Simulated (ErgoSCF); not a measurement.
# C2H6 (ethane) at UKT2/def2-SVP

Aim: the energy change on altering one bond length of C2H6 (ethane) at UKT2/def2-SVP, from 2 runs. 

Program for the calculation: ErgoSCF 3.8.

4 further runs of the same task are left out: 2 that didn't finish, 2 set aside as unsound or not needed.

## (1) Starting point

C2H6: 8 atoms, total charge 0, spin state singlet. SMILES: `CC`. The shape is that of a PBE0-D4/def2-TZVP optimisation.

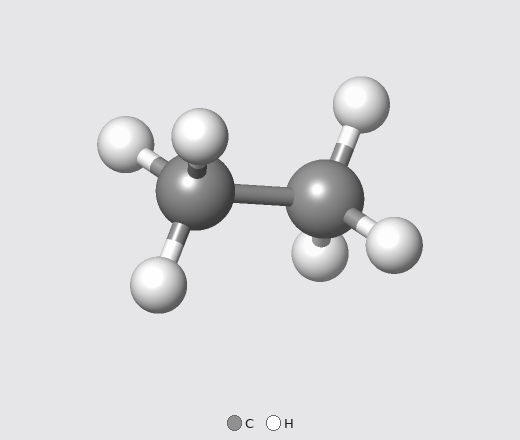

Viewed from a chosen angle; carbon grey, hydrogen white.

## (2) A single-point energy at UKT2/def2-SVP

Contents of run.inp:

```
set_nthreads(1)
molecule_inline
C  -0.61756250 0.24982179 -1.27084082
C  0.61756250 -0.24982179 1.27084082
H  0.13322569 -1.00079896 -2.73235500
H  -2.65903363 -0.04856596 -1.18863773
H  -0.29971056 2.19246025 -1.89426147
H  -0.13303672 1.00079896 2.73235500
H  2.65903363 0.04837699 1.18844876
H  0.29952159 -2.19227128 1.89445044
EOF
scf.force_unrestricted = 1
scf.max_number_of_iterations = 100
tmpdir = "."
scf.convergence_threshold = 1e-06
scf.output_mulliken_pop = 1
XC.type = "LMG"
scf.starting_guess_disturbance = 0.02
basis = "def2-SVP"
run "KT2"
```

The basis set def2-SVP is read from a file made from the Basis Set Exchange's data (not shown).

Command:

```
$ ergo run.inp
```

Output:

```text
[...]
INDF Weighted mixed functional:
[...]
INSC Energy   1 =        -24.65905964437
[...]
INDE PURIFICATION CONVERGED after 32 iterations
[...]
INDE PURIFICATION CONVERGED after 32 iterations
[...]
INDE PURIFICATION CONVERGED after 27 iterations
[...]
INDE E(LUMO) - E(HOMO) <=          0.39503144308 =         10.74935322847 eV
[...]
INSC Energy  13 =        -81.11735447695  ( diff     -0.000000000014865 )
[...]
RESC CONVERGED after  13 iterations.
RESC FINAL ENERGY:        -81.11735447695
RESC FINAL <S2> =          0.00000000000
[...]
INSC SCF: dipole_moment_x [atomic units] =      -0.00000429
INSC SCF: dipole_moment_y [atomic units] =      -0.00000936
INSC SCF: dipole_moment_z [atomic units] =       0.00001863
[...]
```

Run time: 11 s. Hardware: 1 thread of Arm Neoverse N1, shared host.

## (3) The distorted shape

Contents of run.inp:

```
# single point, C2H6
set_nthreads(1)
scf.starting_guess_disturbance = 0.02
tmpdir = "."
scf.force_unrestricted = 1
scf.max_number_of_iterations = 100
scf.convergence_threshold = 1e-06
charge = 0
XC.type = "LMG"
basis = "def2-SVP"
scf.output_mulliken_pop = 1
molecule_inline
C     -0.82167371     0.21998869    -1.26262240
C      0.41345129    -0.27965490     1.27905924
H     -0.07088552    -1.03063206    -2.72413658
H     -2.65903363    -0.04856596    -1.18863773
H     -0.50382177     2.16262714    -1.88604305
H     -0.33714793     0.97096585     2.74057342
H      2.45492242     0.01854388     1.19666718
H      0.09541038    -2.22210438     1.90266886
EOF
run "KT2"
```

The basis set def2-SVP is read from a file made from the Basis Set Exchange's data (not shown).

Command:

```
$ ergo run.inp
```

Output:

```text
[...]
INDF Weighted mixed functional:
[...]
INSC Energy   1 =        -24.79025566190
[...]
INDE PURIFICATION CONVERGED after 32 iterations
[...]
INDE PURIFICATION CONVERGED after 32 iterations
[...]
INDE PURIFICATION CONVERGED after 27 iterations
[...]
INDE E(LUMO) - E(HOMO) <=          0.39800635081 =         10.83030459202 eV
[...]
INSC Energy  12 =        -81.10749211598  ( diff     -0.000000000411148 )
[...]
RESC CONVERGED after  12 iterations.
RESC FINAL ENERGY:        -81.10749211598
RESC FINAL <S2> =          0.00000000000
[...]
INSC SCF: dipole_moment_x [atomic units] =      -0.02607026
INSC SCF: dipole_moment_y [atomic units] =      -0.00181005
INSC SCF: dipole_moment_z [atomic units] =      -0.00656526
[...]
```

Wall time 9.9 s (1 thread of Arm Neoverse N1, shared host).

## (4) Results

At UKT2/def2-SVP:

| quantity | value |
| --- | --- |
| first shape: total energy | -81.11735 Eh |
| first shape: dipole moment | 0.00 D |
| distorted shape: total energy | -81.10749 Eh |
| distorted shape: dipole moment | 0.07 D |
| energy change with the C1–H4 bond shortened from 1.093 to 0.983 Å | 0.268 eV |

With the C1–H4 bond shortened from 1.093 to 0.983 Å the energy rises by 0.27 eV (6.2 kcal/mol). The first shape isn't relaxed at this level, so the change isn't measured from a minimum.
